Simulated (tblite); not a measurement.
C4H6ClO2Si: geometry relaxation (part 3 of 4)

Continued. System: C4H6ClO2Si, multiplicity 2. Method: GFN2-xTB geometry optimisation, gas phase (tblite 0.8.0). It belongs to a series of runs on one base structure; here: H removed from sp2 C.

Geometry of the input (Å):
```
C  2.8282  0.0775  0.3561
C  1.6505  0.5164  -0.0458
C  0.3461  -0.0528  0.4075
C  -0.3119  -0.9593  -0.6663
O  -1.7255  -0.9980  -0.3809
Si -2.1193  0.4726  0.3055
Cl -2.9078  1.6500  -1.1539
O  -0.5690  1.0495  0.6266
H  3.7817  -0.2649  0.6824
H  1.6201  1.3280  -0.7478
H  0.4407  -0.5884  1.3559
H  -0.1655  -0.5959  -1.6783
H  0.0863  -1.9831  -0.5961
H  -2.9554  0.3479  1.5131
```

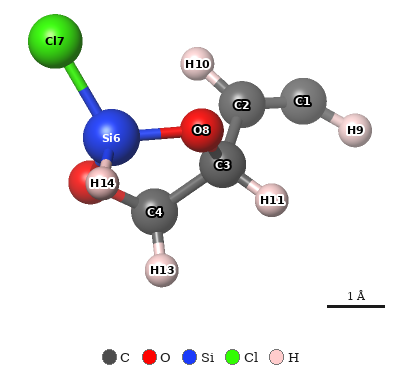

Fig. 1: The geometry at step 77 of the log (ball-and-stick view, seen at a tilt; atoms are numbered from 1 in the order of the input).

## Trajectory as extended XYZ, continued
```
14
Properties=species:S:1:pos:R:3:forces:R:3 step=60 energy=-708.77116
C     2.8303    0.3651    0.1226    0.0370   0.0030  -0.0070
C     1.6001    0.6028   -0.1731    0.0280   0.0420   0.0310
C     0.3812   -0.0829    0.4468    0.0150  -0.0190  -0.0100
C    -0.2590   -1.0652   -0.5753   -0.0340   0.0050  -0.0010
O    -1.5770   -0.6659   -0.8149   -0.0460   0.0240  -0.0130
Si   -2.0624    0.5309    0.1897    0.0280   0.0220   0.0140
Cl   -2.8463    2.0923   -0.7512    0.0230  -0.0540  -0.0130
O    -0.5819    0.8657    0.7972    0.0190  -0.0020   0.0340
H     3.4142   -0.2544    0.7617   -0.0240   0.0030  -0.0010
H     1.3280    1.3463   -0.9121   -0.0600  -0.0080  -0.0110
H     0.6866   -0.6144    1.3534    0.0000  -0.0220   0.0090
H     0.2870   -1.0582   -1.5230   -0.0120   0.0010   0.0000
H    -0.2656   -2.0823   -0.1752    0.0160  -0.0080   0.0060
H    -2.9359    0.0199    1.2312    0.0110   0.0150  -0.0390
14
Properties=species:S:1:pos:R:3:forces:R:3 step=62 energy=-708.77307
C     2.8202    0.3932    0.1107    0.0530   0.0120  -0.0240
C     1.5839    0.6041   -0.1783    0.0290   0.0650   0.0460
C     0.3834   -0.0997    0.4574    0.0050  -0.0300  -0.0290
C    -0.2619   -1.0747   -0.5689   -0.0390  -0.0260   0.0030
O    -1.5567   -0.6293   -0.8519   -0.0360   0.0160  -0.0140
Si   -2.0536    0.5366    0.1839    0.0180   0.0310   0.0010
Cl   -2.8091    2.1245   -0.7391    0.0320  -0.0850   0.0130
O    -0.5826    0.8368    0.8312    0.0220  -0.0060   0.0450
H     3.4220   -0.2110    0.7465   -0.0130  -0.0130   0.0170
H     1.2927    1.3397   -0.9181   -0.0680  -0.0170  -0.0110
H     0.7084   -0.6351    1.3548    0.0000  -0.0290  -0.0080
H     0.3154   -1.1041   -1.4984   -0.0530   0.0130   0.0120
H    -0.3216   -2.0875   -0.1579    0.0330   0.0390   0.0220
H    -2.9412    0.0060    1.2059    0.0150   0.0310  -0.0730
14
Properties=species:S:1:pos:R:3:forces:R:3 step=64 energy=-708.77784
C     2.8041    0.4437    0.0890    0.0280   0.0420  -0.0390
C     1.5567    0.6123   -0.1784   -0.0260  -0.0070  -0.0050
C     0.3891   -0.1334    0.4768   -0.0140  -0.0160  -0.0070
C    -0.2709   -1.0890   -0.5590    0.0000  -0.0160   0.0230
O    -1.5198   -0.5639   -0.9063    0.0340  -0.0350   0.0120
Si   -2.0289    0.5503    0.1788    0.0220   0.0040  -0.0050
Cl   -2.7353    2.1602   -0.7346    0.0000   0.0040   0.0040
O    -0.5787    0.7823    0.8983   -0.0030  -0.0400   0.0120
H     3.4385   -0.1327    0.7188   -0.0220  -0.0060   0.0190
H     1.2151    1.3222   -0.9248    0.0050  -0.0300   0.0480
H     0.7422   -0.6810    1.3558    0.0280  -0.0380  -0.0420
H     0.3491   -1.1756   -1.4556   -0.0720   0.0340  -0.0360
H    -0.4158   -2.0908   -0.1394    0.0430   0.0760   0.0730
H    -2.9460   -0.0051    1.1585   -0.0220   0.0270  -0.0560
14
Properties=species:S:1:pos:R:3:forces:R:3 step=65 energy=-708.77855
C     2.8055    0.4421    0.0892    0.0400   0.0560  -0.0330
C     1.5586    0.6168   -0.1748   -0.0660  -0.0690  -0.0400
C     0.3908   -0.1327    0.4756    0.0030  -0.0140   0.0220
C    -0.2716   -1.0872   -0.5594    0.0450   0.0360   0.0430
O    -1.5202   -0.5657   -0.8992   -0.0560  -0.0260  -0.0370
Si   -2.0249    0.5517    0.1821   -0.0220  -0.0120  -0.0090
Cl   -2.7353    2.1503   -0.7411   -0.0180   0.0660  -0.0210
O    -0.5759    0.7831    0.8991    0.0260  -0.0260   0.0370
H     3.4349   -0.1373    0.7214   -0.0140  -0.0050   0.0200
H     1.2120    1.3212   -0.9233    0.0290   0.0020   0.0440
H     0.7420   -0.6842    1.3526    0.0370  -0.0310  -0.0270
H     0.3381   -1.1706   -1.4598    0.0140   0.0300  -0.0970
H    -0.4089   -2.0870   -0.1413    0.0230  -0.0180   0.1120
H    -2.9456   -0.0010    1.1567   -0.0410   0.0120  -0.0140
14
Properties=species:S:1:pos:R:3:forces:R:3 step=67 energy=-708.78122
C     2.8010    0.4578    0.0820   -0.0250   0.0490  -0.0240
C     1.5506    0.6220   -0.1784    0.0100  -0.0960  -0.0240
C     0.3944   -0.1400    0.4783    0.0020  -0.0180   0.0130
C    -0.2725   -1.0922   -0.5544    0.0040  -0.0050  -0.0370
O    -1.5079   -0.5462   -0.9184    0.0480  -0.0480   0.0550
Si   -2.0185    0.5551    0.1791   -0.0010  -0.0140  -0.0170
Cl   -2.7165    2.1702   -0.7292    0.0050   0.0300   0.0030
O    -0.5751    0.7652    0.9197   -0.0250  -0.0550  -0.0050
H     3.4319   -0.1180    0.7179   -0.0300   0.0160  -0.0040
H     1.1948    1.3203   -0.9273    0.0250   0.0160   0.0340
H     0.7621   -0.6978    1.3445    0.0200  -0.0140  -0.0120
H     0.3454   -1.1991   -1.4511   -0.0450   0.0180   0.0240
H    -0.4364   -2.0845   -0.1174    0.0290   0.0890   0.0190
H    -2.9539   -0.0134    1.1326   -0.0180   0.0310  -0.0250
14
Properties=species:S:1:pos:R:3:forces:R:3 step=69 energy=-708.78374
C     2.7969    0.4724    0.0763   -0.0500   0.0090   0.0080
C     1.5436    0.6218   -0.1837    0.0770  -0.0200  -0.0100
C     0.3982   -0.1476    0.4789    0.0090   0.0000  -0.0060
C    -0.2737   -1.0946   -0.5515   -0.0100  -0.0120  -0.0370
O    -1.4995   -0.5360   -0.9274    0.0440  -0.0320   0.0680
Si   -2.0125    0.5570    0.1772    0.0170   0.0020  -0.0150
Cl   -2.6990    2.1835   -0.7222    0.0240   0.0170   0.0130
O    -0.5747    0.7450    0.9384   -0.0500  -0.0380  -0.0300
H     3.4254   -0.1035    0.7169   -0.0360   0.0360  -0.0340
H     1.1842    1.3229   -0.9276    0.0020   0.0080   0.0130
H     0.7819   -0.7117    1.3329    0.0070  -0.0140   0.0250
H     0.3431   -1.2175   -1.4464   -0.0220  -0.0110   0.0470
H    -0.4515   -2.0740   -0.0936    0.0120   0.0270  -0.0450
H    -2.9630   -0.0182    1.1097   -0.0240   0.0290   0.0010
14
Properties=species:S:1:pos:R:3:forces:R:3 step=70 energy=-708.78489
C     2.7912    0.4877    0.0707   -0.0260   0.0010   0.0090
C     1.5360    0.6204   -0.1861    0.0420   0.0280   0.0060
C     0.4003   -0.1579    0.4831    0.0110   0.0040  -0.0080
C    -0.2754   -1.0973   -0.5498   -0.0060  -0.0280   0.0020
O    -1.4896   -0.5236   -0.9365    0.0250  -0.0210   0.0530
Si   -2.0059    0.5592    0.1760    0.0120   0.0110  -0.0100
Cl   -2.6759    2.1933   -0.7223    0.0260   0.0240   0.0190
O    -0.5753    0.7245    0.9569   -0.0380  -0.0250  -0.0370
H     3.4268   -0.0812    0.7096   -0.0190   0.0230  -0.0230
H     1.1674    1.3205   -0.9265   -0.0070  -0.0040   0.0070
H     0.7938   -0.7278    1.3296    0.0020   0.0030   0.0090
H     0.3464   -1.2339   -1.4378   -0.0090  -0.0200   0.0250
H    -0.4718   -2.0684   -0.0843    0.0120  -0.0210  -0.0550
H    -2.9685   -0.0162    1.0954   -0.0260   0.0250   0.0040
14
Properties=species:S:1:pos:R:3:forces:R:3 step=72 energy=-708.78609
C     2.7837    0.5074    0.0634    0.0260   0.0100   0.0010
C     1.5260    0.6177   -0.1845   -0.0410   0.0460   0.0180
C     0.4018   -0.1729    0.4911   -0.0030  -0.0050  -0.0090
C    -0.2771   -1.1022   -0.5474    0.0040  -0.0350   0.0280
O    -1.4751   -0.5072   -0.9476   -0.0150  -0.0240   0.0130
Si   -1.9982    0.5627    0.1733   -0.0060   0.0150  -0.0040
Cl   -2.6439    2.2072   -0.7241    0.0250   0.0330   0.0230
O    -0.5784    0.6979    0.9776    0.0110   0.0050  -0.0070
H     3.4389   -0.0450    0.6943    0.0020  -0.0050   0.0060
H     1.1410    1.3115   -0.9227   -0.0090   0.0010  -0.0030
H     0.8019   -0.7494    1.3309    0.0080   0.0250  -0.0170
H     0.3527   -1.2546   -1.4254    0.0080  -0.0150  -0.0130
H    -0.4987   -2.0663   -0.0822    0.0140  -0.0720  -0.0240
H    -2.9752   -0.0073    1.0812   -0.0230   0.0210  -0.0110
14
Properties=species:S:1:pos:R:3:forces:R:3 step=74 energy=-708.78708
C     2.7775    0.5233    0.0577    0.0180   0.0260  -0.0110
C     1.5170    0.6178   -0.1807   -0.0480   0.0120   0.0160
C     0.4021   -0.1849    0.4974   -0.0170  -0.0180  -0.0060
C    -0.2781   -1.1095   -0.5437    0.0090  -0.0030  -0.0090
O    -1.4626   -0.4952   -0.9575   -0.0310  -0.0450   0.0120
Si   -1.9933    0.5663    0.1687   -0.0020  -0.0020   0.0000
Cl   -2.6174    2.2244   -0.7199    0.0300   0.0240   0.0230
O    -0.5825    0.6769    0.9919    0.0440   0.0210   0.0210
H     3.4518   -0.0137    0.6804    0.0030  -0.0180   0.0230
H     1.1189    1.3026   -0.9196   -0.0100   0.0240  -0.0130
H     0.8087   -0.7645    1.3316    0.0090   0.0300  -0.0140
H     0.3584   -1.2751   -1.4146    0.0040   0.0010  -0.0160
H    -0.5189   -2.0698   -0.0816    0.0050  -0.0730   0.0080
H    -2.9824    0.0009    1.0678   -0.0140   0.0210  -0.0340
14
Properties=species:S:1:pos:R:3:forces:R:3 step=76 energy=-708.78935
C     2.7673    0.5391    0.0550    0.0040   0.0460  -0.0230
C     1.5054    0.6251   -0.1807   -0.0070  -0.0340  -0.0090
C     0.4022   -0.1941    0.4969    0.0210  -0.0120   0.0100
C    -0.2790   -1.1216   -0.5396    0.0490   0.0270   0.0050
O    -1.4540   -0.4972   -0.9597   -0.1270  -0.0040  -0.0300
Si   -1.9880    0.5679    0.1633    0.0000  -0.0170   0.0040
Cl   -2.5842    2.2495   -0.7032    0.0450  -0.0060   0.0090
O    -0.5870    0.6544    1.0057    0.0640   0.0100   0.0160
H     3.4498    0.0093    0.6744    0.0030  -0.0250   0.0320
H     1.1048    1.3062   -0.9204   -0.0410   0.0410  -0.0180
H     0.8286   -0.7731    1.3200   -0.0140   0.0110   0.0410
H     0.3589   -1.2996   -1.4067    0.0170   0.0100  -0.0260
H    -0.5288   -2.0777   -0.0724   -0.0040  -0.0570   0.0180
H    -2.9967    0.0114    1.0453   -0.0110   0.0090  -0.0300
14
Properties=species:S:1:pos:R:3:forces:R:3 step=77 energy=-708.79020
C     2.7619    0.5504    0.0522   -0.0210   0.0320  -0.0110
C     1.4983    0.6285   -0.1818    0.0330  -0.0330  -0.0280
C     0.4032   -0.2006    0.4975    0.0360   0.0020   0.0010
C    -0.2796   -1.1275   -0.5376    0.0310   0.0110   0.0390
O    -1.4498   -0.4962   -0.9615   -0.1170   0.0000  -0.0450
Si   -1.9829    0.5690    0.1615   -0.0020  -0.0120   0.0220
Cl   -2.5634    2.2614   -0.6957    0.0510  -0.0120   0.0040
O    -0.5871    0.6409    1.0156    0.0390   0.0070  -0.0030
H     3.4478    0.0226    0.6713   -0.0190  -0.0060   0.0120
H     1.0936    1.3088   -0.9215   -0.0390   0.0180   0.0080
H     0.8391   -0.7799    1.3144   -0.0140  -0.0010   0.0640
H     0.3606   -1.3132   -1.4007    0.0160   0.0110  -0.0420
H    -0.5382   -2.0811   -0.0670    0.0100  -0.0220   0.0020
H    -3.0042    0.0165    1.0311   -0.0050   0.0060  -0.0240
14
Properties=species:S:1:pos:R:3:forces:R:3 step=79 energy=-708.79203
C     2.7514    0.5714    0.0467   -0.0240  -0.0110   0.0190
C     1.4863    0.6337   -0.1872    0.0590  -0.0040  -0.0440
C     0.4065   -0.2113    0.4981    0.0390   0.0120  -0.0230
C    -0.2791   -1.1368   -0.5353   -0.0030   0.0060   0.0400
O    -1.4484   -0.5001   -0.9608   -0.0350   0.0050  -0.0290
Si   -1.9724    0.5694    0.1629   -0.0180  -0.0050   0.0000
Cl   -2.5224    2.2753   -0.6863    0.0470   0.0120  -0.0130
O    -0.5838    0.6200    1.0301   -0.0100   0.0150  -0.0140
H     3.4327    0.0387    0.6697   -0.0290   0.0250  -0.0190
H     1.0729    1.3160   -0.9224   -0.0350  -0.0320   0.0460
H     0.8535   -0.7891    1.3091    0.0070  -0.0180   0.0610
H     0.3639   -1.3314   -1.3942   -0.0050   0.0340  -0.0580
H    -0.5465   -2.0878   -0.0646    0.0190  -0.0220   0.0220
H    -3.0155    0.0314    1.0121   -0.0100  -0.0180   0.0130
14
Properties=species:S:1:pos:R:3:forces:R:3 step=81 energy=-708.79369
C     2.7462    0.5861    0.0430    0.0150  -0.0220   0.0160
C     1.4811    0.6322   -0.1894   -0.0020   0.0040   0.0010
C     0.4103   -0.2199    0.5012   -0.0170  -0.0200  -0.0120
C    -0.2773   -1.1425   -0.5343   -0.0240  -0.0080   0.0010
O    -1.4501   -0.5071   -0.9569    0.0140   0.0130  -0.0130
Si   -1.9668    0.5689    0.1632   -0.0250   0.0150  -0.0070
Cl   -2.4906    2.2833   -0.6859    0.0400   0.0250  -0.0240
O    -0.5816    0.6083    1.0354   -0.0130   0.0260   0.0020
H     3.4293    0.0547    0.6640   -0.0020   0.0180  -0.0090
H     1.0524    1.3138   -0.9155   -0.0210  -0.0240   0.0160
H     0.8550   -0.7970    1.3165    0.0180   0.0040  -0.0150
H     0.3620   -1.3353   -1.3973   -0.0030   0.0500  -0.0350
H    -0.5463   -2.0952   -0.0703    0.0290  -0.0460   0.0530
H    -3.0244    0.0492    1.0042   -0.0070  -0.0340   0.0260
14
Properties=species:S:1:pos:R:3:forces:R:3 step=82 energy=-708.79430
C     2.7449    0.5910    0.0423    0.0090  -0.0080  -0.0040
C     1.4798    0.6305   -0.1890   -0.0250  -0.0050   0.0230
C     0.4111   -0.2238    0.5027   -0.0360  -0.0240  -0.0010
C    -0.2771   -1.1455   -0.5337   -0.0260  -0.0080  -0.0110
O    -1.4509   -0.5107   -0.9552    0.0090   0.0130  -0.0060
Si   -1.9661    0.5691    0.1618   -0.0190   0.0170   0.0050
Cl   -2.4780    2.2885   -0.6853    0.0380   0.0200  -0.0270
O    -0.5818    0.6049    1.0360   -0.0050   0.0170   0.0080
H     3.4322    0.0633    0.6602    0.0180   0.0010   0.0100
H     1.0442    1.3110   -0.9112   -0.0130  -0.0100  -0.0060
H     0.8554   -0.8004    1.3197    0.0100   0.0170  -0.0430
H     0.3592   -1.3348   -1.4000    0.0070   0.0410  -0.0170
H    -0.5446   -2.0996   -0.0711    0.0310  -0.0370   0.0460
H    -3.0290    0.0560    1.0006    0.0020  -0.0340   0.0210
14
Properties=species:S:1:pos:R:3:forces:R:3 step=84 energy=-708.79529
C     2.7418    0.5969    0.0429   -0.0210   0.0110  -0.0320
C     1.4762    0.6276   -0.1873   -0.0180  -0.0120   0.0400
C     0.4096   -0.2303    0.5040   -0.0290   0.0080   0.0090
C    -0.2793   -1.1513   -0.5329    0.0050   0.0020  -0.0110
O    -1.4533   -0.5166   -0.9521   -0.0310   0.0110   0.0140
Si   -1.9662    0.5696    0.1603    0.0040   0.0100   0.0220
Cl   -2.4536    2.2971   -0.6856    0.0280   0.0140  -0.0310
O    -0.5829    0.6004    1.0377   -0.0030  -0.0230  -0.0010
H     3.4400    0.0782    0.6546    0.0220  -0.0160   0.0250
H     1.0331    1.3077   -0.9049    0.0000   0.0010  -0.0250
H     0.8576   -0.8049    1.3205   -0.0110   0.0110  -0.0430
H     0.3533   -1.3317   -1.4044    0.0180   0.0140   0.0130
H    -0.5397   -2.1086   -0.0701    0.0190  -0.0040   0.0090
H    -3.0373    0.0653    0.9952    0.0190  -0.0280   0.0100
14
Properties=species:S:1:pos:R:3:forces:R:3 step=86 energy=-708.79622
C     2.7338    0.6038    0.0423   -0.0230   0.0120  -0.0260
C     1.4675    0.6275   -0.1866    0.0090   0.0110   0.0130
C     0.4066   -0.2372    0.5045    0.0130   0.0410   0.0110
C    -0.2826   -1.1560   -0.5329    0.0290   0.0150   0.0150
O    -1.4552   -0.5178   -0.9492   -0.0500  -0.0130   0.0190
Si   -1.9640    0.5703    0.1634    0.0140   0.0200   0.0130
Cl   -2.4189    2.3020   -0.6937    0.0090   0.0110  -0.0170
O    -0.5840    0.5898    1.0468   -0.0250  -0.0430  -0.0120
H     3.4398    0.0921    0.6520   -0.0010  -0.0100   0.0110
H     1.0207    1.3080   -0.9029    0.0090  -0.0200  -0.0080
H     0.8643   -0.8106    1.3149   -0.0180  -0.0200  -0.0070
H     0.3512   -1.3297   -1.4047    0.0130  -0.0080   0.0080
H    -0.5385   -2.1155   -0.0702    0.0020   0.0210  -0.0210
H    -3.0413    0.0728    0.9942    0.0200  -0.0160   0.0020
14
Properties=species:S:1:pos:R:3:forces:R:3 step=87 energy=-708.79662
C     2.7307    0.6048    0.0416   -0.0080   0.0160  -0.0200
C     1.4645    0.6290   -0.1869    0.0000   0.0240  -0.0100
C     0.4061   -0.2376    0.5042    0.0220   0.0330   0.0060
C    -0.2825   -1.1558   -0.5335    0.0120   0.0170   0.0270
O    -1.4571   -0.5189   -0.9463   -0.0380  -0.0270   0.0070
Si   -1.9630    0.5704    0.1661    0.0010   0.0230  -0.0090
Cl   -2.4081    2.3000   -0.7003   -0.0010   0.0170  -0.0110
O    -0.5840    0.5864    1.0495   -0.0230  -0.0240   0.0120
H     3.4327    0.0913    0.6541    0.0100  -0.0130   0.0120
H     1.0177    1.3092   -0.9038    0.0100  -0.0270   0.0010
H     0.8660   -0.8113    1.3122   -0.0090  -0.0320   0.0100
H     0.3516   -1.3260   -1.4053    0.0120  -0.0140  -0.0080
H    -0.5362   -2.1166   -0.0722    0.0040   0.0200  -0.0230
H    -3.0391    0.0747    0.9985    0.0080  -0.0120   0.0060
14
Properties=species:S:1:pos:R:3:forces:R:3 step=89 energy=-708.79705
C     2.7263    0.6102    0.0387    0.0160   0.0030   0.0030
C     1.4596    0.6310   -0.1866    0.0040   0.0140  -0.0030
C     0.4069   -0.2400    0.5060    0.0000  -0.0030   0.0050
C    -0.2814   -1.1564   -0.5333   -0.0020   0.0120   0.0060
O    -1.4584   -0.5213   -0.9435   -0.0160  -0.0130  -0.0030
Si   -1.9603    0.5719    0.1668   -0.0140   0.0140  -0.0140
Cl   -2.3900    2.3027   -0.7067   -0.0040   0.0100  -0.0010
O    -0.5859    0.5763    1.0563   -0.0090   0.0110   0.0250
H     3.4276    0.0968    0.6536   -0.0030   0.0020  -0.0060
H     1.0079    1.3074   -0.9033    0.0080  -0.0100  -0.0100
H     0.8683   -0.8164    1.3113    0.0040  -0.0230   0.0050
H     0.3524   -1.3259   -1.4056    0.0070  -0.0030  -0.0080
H    -0.5360   -2.1175   -0.0755    0.0100  -0.0100   0.0010
H    -3.0378    0.0808    0.9998   -0.0010  -0.0040   0.0010
14
Properties=species:S:1:pos:R:3:forces:R:3 step=91 energy=-708.79724
C     2.7272    0.6098    0.0389    0.0050   0.0040   0.0010
C     1.4602    0.6311   -0.1854    0.0070  -0.0040   0.0080
C     0.4062   -0.2392    0.5067   -0.0090  -0.0110   0.0030
C    -0.2812   -1.1561   -0.5333   -0.0020   0.0030  -0.0040
O    -1.4626   -0.5268   -0.9403   -0.0070   0.0080   0.0010
Si   -1.9617    0.5728    0.1653   -0.0120  -0.0090  -0.0010
Cl   -2.3877    2.3046   -0.7081   -0.0040   0.0050  -0.0040
O    -0.5876    0.5770    1.0556    0.0090   0.0100   0.0190
H     3.4293    0.0969    0.6532   -0.0020   0.0010  -0.0040
H     1.0080    1.3053   -0.9029    0.0060   0.0070  -0.0210
H     0.8662   -0.8176    1.3119    0.0000  -0.0080   0.0010
H     0.3511   -1.3218   -1.4079    0.0040   0.0020   0.0020
H    -0.5304   -2.1192   -0.0770    0.0080  -0.0120   0.0010
H    -3.0378    0.0826    1.0010   -0.0020   0.0030  -0.0050
14
Properties=species:S:1:pos:R:3:forces:R:3 step=92 energy=-708.79729
C     2.7284    0.6083    0.0397    0.0000   0.0040  -0.0010
C     1.4615    0.6307   -0.1848    0.0030  -0.0050   0.0040
C     0.4055   -0.2383    0.5066   -0.0040  -0.0060   0.0020
C    -0.2815   -1.1555   -0.5335    0.0000   0.0000  -0.0020
O    -1.4650   -0.5290   -0.9387   -0.0020   0.0110   0.0020
Si   -1.9630    0.5729    0.1652   -0.0060  -0.0110   0.0060
Cl   -2.3900    2.3043   -0.7086   -0.0040   0.0040  -0.0040
O    -0.5879    0.5797    1.0542    0.0080   0.0010   0.0100
H     3.4309    0.0954    0.6533   -0.0010   0.0000   0.0000
H     1.0108    1.3051   -0.9034    0.0050   0.0060  -0.0160
H     0.8644   -0.8173    1.3121   -0.0030  -0.0020   0.0020
H     0.3505   -1.3191   -1.4089    0.0020   0.0030   0.0030
H    -0.5273   -2.1198   -0.0776    0.0050  -0.0080  -0.0010
H    -3.0378    0.0820    1.0022   -0.0040   0.0050  -0.0050
14
Properties=species:S:1:pos:R:3:forces:R:3 step=94 energy=-708.79733
C     2.7298    0.6069    0.0405   -0.0030   0.0000  -0.0010
C     1.4630    0.6303   -0.1844   -0.0010   0.0000  -0.0050
C     0.4049   -0.2372    0.5063    0.0040   0.0020   0.0000
C    -0.2820   -1.1546   -0.5339    0.0020  -0.0020   0.0030
O    -1.4672   -0.5301   -0.9370    0.0030   0.0040  -0.0010
Si   -1.9644    0.5725    0.1663    0.0020   0.0000   0.0050
Cl   -2.3930    2.3026   -0.7098   -0.0050   0.0000  -0.0010
O    -0.5874    0.5828    1.0530   -0.0010  -0.0070   0.0020
H     3.4320    0.0933    0.6537    0.0020  -0.0010   0.0040
H     1.0150    1.3054   -0.9045    0.0020  -0.0030  -0.0050
H     0.8622   -0.8169    1.3124   -0.0010   0.0010   0.0020
H     0.3498   -1.3164   -1.4097    0.0000   0.0060  -0.0020
H    -0.5247   -2.1202   -0.0789    0.0020  -0.0040  -0.0010
H    -3.0384    0.0812    1.0037   -0.0050   0.0050  -0.0010
```

Timing: the GFN2-xTB geometry optimisation behind this (14 atoms in its input) took 0.63 s of wall time on one thread of Arm Neoverse V2, with a peak memory of 0.18 GiB. The host was shared with other jobs.
